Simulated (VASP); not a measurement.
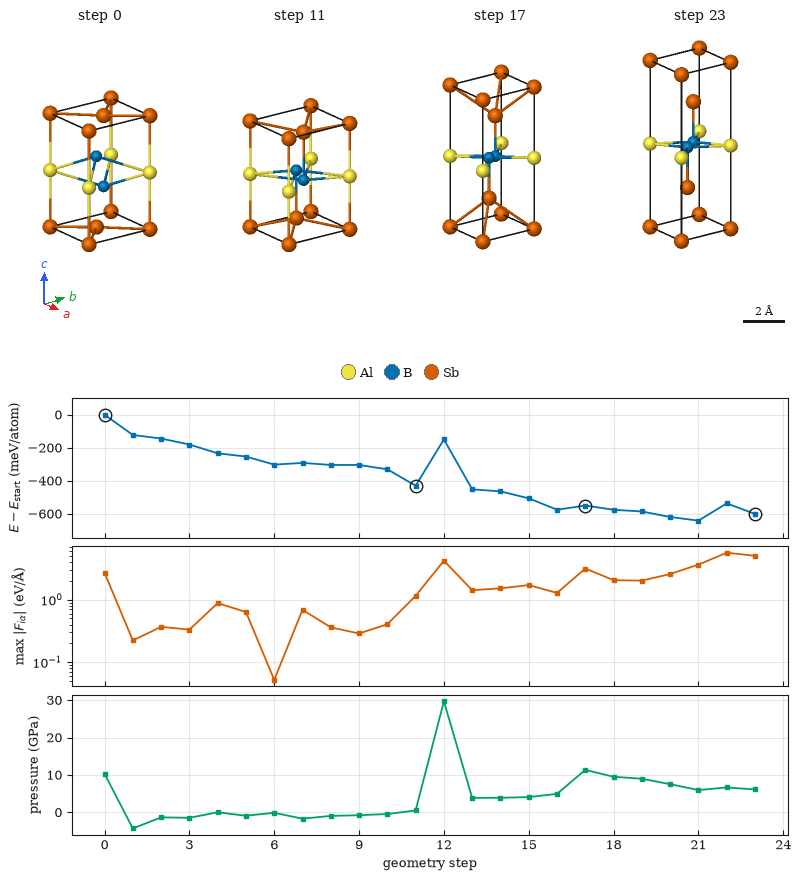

Frames of a relaxation of crystalline AlB2Sb3 (a generated structure, set up in P-3m1), marked on the history of the run. A ball-and-stick model of the cell of the calculation, seen slightly off an axis.

The run lets cell and atoms move.

All numbers below come from Kohn-Sham DFT of a periodic cell, PBE, VASP PAW PBE potentials, recommended in VASP 6.6.1.

The input:
```
  ALGO = Fast
  EDIFF = 1E-4
  EDIFFG = -0.08
  ENCUT = 520
  GGA = PE
  IBRION = 2
  ISIF = 3
  ISMEAR = 0
  KPAR = 2
  LASPH = T
  LCHARG = F
  LREAL = F
  LWAVE = F
  NELM = 60
  NSW = 24
  PREC = Normal
  SIGMA = 0.15
```

Launched with:
```bash
cat potpaw_PBE.64/Al/POTCAR potpaw_PBE.64/B/POTCAR potpaw_PBE.64/Sb/POTCAR > POTCAR
mpirun -np 2 vasp_std > vasp.out
```

> Describe the path.

The relaxation stopped without meeting its thresholds, so the last structure isn't shown to be converged. The largest moves relative to the cell, 1.79 Å, are those of Sb atoms. Largest moves by element: Sb 1.79 Å, B 1.45 Å. Al stays in place. Cell: a = b 5.014 → 4.051 Å (−19.2 %), c 5.771 → 8.460 Å (+46.6 %). Volume −4.3 %. Some distances before and after: B–Sb 2.171 → 6.419 Å, Sb–Sb 2.970 → 5.119 Å, B–Sb 3.600 → 2.041 Å, Al–Sb 2.886 → 4.230 Å. New near contacts form: B–Sb (3.60 → 2.04 Å). Near contacts open: Al–Sb (2.89 → 4.23 Å), B–Sb (2.17 → 6.42 Å), Sb–Sb (2.97 → 5.12 Å). The space group stays P-3m1 (No. 164). The energy falls by 601 meV per atom in 23 geometry steps. Largest force component: 2.7 eV/Å at the start, 5 eV/Å at the end. The pressure goes from 10.29 to 6.12 GPa. From step 0 to 11: Sb atoms move most (0.48 Å), volume −7.1 %, energy −430 meV per atom. From step 11 to 17: Sb atoms move most (0.69 Å), volume −4.7 %, energy −120 meV per atom. From step 17 to 23: Sb atoms move most (0.23 Å), volume +8.0 %, energy −51.1 meV per atom.

```tsv
step	E − E(0), meV/atom	largest force component, eV/Å	pressure, GPa	volume, Å³/atom
0	0.00	2.6895	10.29	20.940
1	-122.77	0.2222	-4.32	25.283
2	-144.34	0.3672	-1.34	23.823
3	-180.56	0.3311	-1.47	23.504
4	-233.88	0.8803	0.01	22.575
5	-253.23	0.6338	-0.91	22.296
6	-302.34	0.0519	-0.12	21.435
7	-292.00	0.6875	-1.70	21.800
8	-304.27	0.3598	-0.96	21.569
9	-304.55	0.2872	-0.77	21.534
10	-330.64	0.4041	-0.46	21.047
11	-430.09	1.1510	0.49	19.462
12	-149.70	4.2074	29.67	15.871
13	-452.07	1.4177	3.86	18.633
14	-464.31	1.5184	3.89	18.673
15	-506.39	1.7126	4.06	18.767
16	-575.60	1.2819	4.93	18.839
17	-550.19	3.1568	11.34	18.553
18	-575.76	2.0513	9.50	18.664
19	-586.18	2.0183	8.97	18.779
20	-619.45	2.5758	7.52	19.104
21	-641.77	3.6420	5.96	19.664
22	-536.94	5.6515	6.64	20.445
23	-601.32	5.0480	6.12	20.039
```

Time and hardware: the PBE cell relaxation behind this (6 atoms in its input) lasted 68 s of wall time on 2 MPI ranks of Intel Xeon 6975P-C (Granite Rapids). The host was shared with other jobs.
